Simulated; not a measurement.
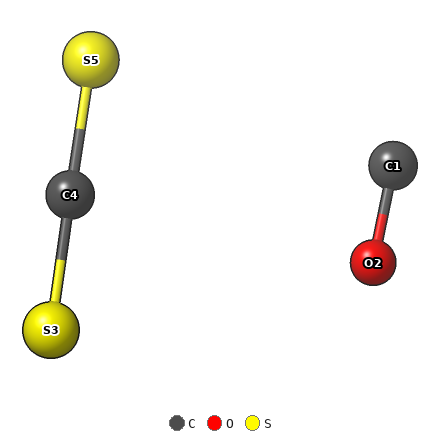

The system is the pair CO···CS₂; the picture shows the reference structure. The first coordinate is: separation of S5 and C1 along their line in the relaxed pair; the second: sideways slip of C1, O2. Nothing is relaxed (both partners rigid). The grid has 15 × 15 points. Points are written as (first, second). Energies are in kJ/mol, from the two partners far apart, frozen as in the relaxed pair, each in its own basis (no counterpoise correction). These are results of an electronic-structure code, RKS PBE0-D4/def2-SVPD, not measurements.

Its coordinates:

```yaml
atoms:
  - { symbol: C, position_ang: [-0.3328, 0.4348, -2.2079] }
  - { symbol: O, position_ang: [0.2025, -0.5449, -2.0400] }
  - { symbol: S, position_ang: [0.7839, -1.3247, 1.5588] }
  - { symbol: C, position_ang: [0.0436, 0.0369, 1.4214] }
  - { symbol: S, position_ang: [-0.6971, 1.3978, 1.2678] }
```

Range: separation of S5 and C1 along their line in the relaxed pair from 3.045 to 4.445 Å; sideways slip of C1, O2 from −2.200 to 2.200 Å.

Q: What will the energy surface look like?

A: The lowest grid point is at (3.576 Å, 0.000 Å), −5.6 kJ/mol from the two partners far apart, frozen as in the relaxed pair, each in its own basis (no counterpoise correction). It is the only kind of minimum in the scanned range. The highest grid point, (3.045 Å, 2.200 Å), lies 63.5 kJ/mol above the lowest. Round the minimum the valley is somewhat tilted: raising the first coordinate shifts the best value of sideways slip of C1, O2 upwards (coupling k₁₂/√(k₁₁k₂₂) about −0.3).

```
second ↓, first →  3.045  3.080  3.137  3.207  3.287  3.376  3.473  3.576  3.685  3.799  3.919  4.044  4.173  4.307  4.445
            2.200   57.9   50.6   40.5   30.2   21.1   13.5    7.5    3.1    0.1   −1.9   −3.1   −3.8   −4.0   −4.0   −3.8
            1.886   54.3   47.4   37.6   27.9   19.2   12.1    6.4    2.4   −0.5   −2.3   −3.4   −3.9   −4.1   −4.0   −3.8
            1.571   44.7   38.8   30.5   22.2   14.9    8.9    4.2    0.8   −1.5   −2.9   −3.8   −4.1   −4.2   −4.1   −3.8
            1.257   32.5   27.9   21.4   15.0    9.4    4.8    1.3   −1.2   −2.8   −3.8   −4.2   −4.4   −4.3   −4.1   −3.8
            0.943   20.7   17.3   12.7    8.1    4.1    0.9   −1.5   −3.1   −4.0   −4.5   −4.7   −4.6   −4.4   −4.1   −3.8
            0.629   11.4    9.1    5.8    2.6   −0.1   −2.1   −3.6   −4.5   −5.0   −5.1   −5.0   −4.8   −4.5   −4.1   −3.7
            0.314    5.4    3.7    1.3   −0.9   −2.7   −4.0   −4.9   −5.4   −5.5   −5.4   −5.2   −4.8   −4.5   −4.0   −3.6
            0.000    2.3    1.0   −0.9   −2.5   −3.9   −4.8   −5.4   −5.6   −5.6   −5.4   −5.1   −4.7   −4.3   −3.9   −3.4
           −0.314    1.2    0.0   −1.5   −3.0   −4.1   −4.9   −5.3   −5.5   −5.4   −5.2   −4.9   −4.5   −4.1   −3.6   −3.2
           −0.629    1.0   −0.1   −1.5   −2.8   −3.8   −4.5   −4.9   −5.1   −5.0   −4.8   −4.5   −4.2   −3.8   −3.4   −3.0
           −0.943    0.8   −0.1   −1.4   −2.5   −3.4   −4.1   −4.4   −4.6   −4.5   −4.4   −4.1   −3.8   −3.4   −3.1   −2.7
           −1.257    0.3   −0.5   −1.5   −2.4   −3.1   −3.6   −3.9   −4.1   −4.0   −3.9   −3.7   −3.4   −3.1   −2.8   −2.4
           −1.571   −0.5   −1.1   −1.8   −2.5   −3.0   −3.3   −3.5   −3.6   −3.6   −3.4   −3.2   −3.0   −2.7   −2.5   −2.2
           −1.886   −1.4   −1.7   −2.2   −2.6   −2.9   −3.1   −3.2   −3.2   −3.2   −3.0   −2.9   −2.6   −2.4   −2.2   −1.9
           −2.200   −2.0   −2.2   −2.5   −2.7   −2.8   −2.9   −2.9   −2.9   −2.8   −2.7   −2.5   −2.3   −2.1   −1.9   −1.6
```

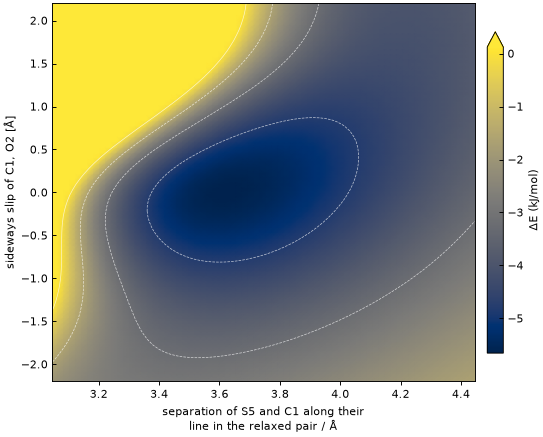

Drawn: a smooth colour map with a few white contour lines, one colour for all values above the top of the scale. Between grid points the surface is interpolated.

The whole map (225 points run) took 33 min on 1 thread of Arm Neoverse N1 (shared host).
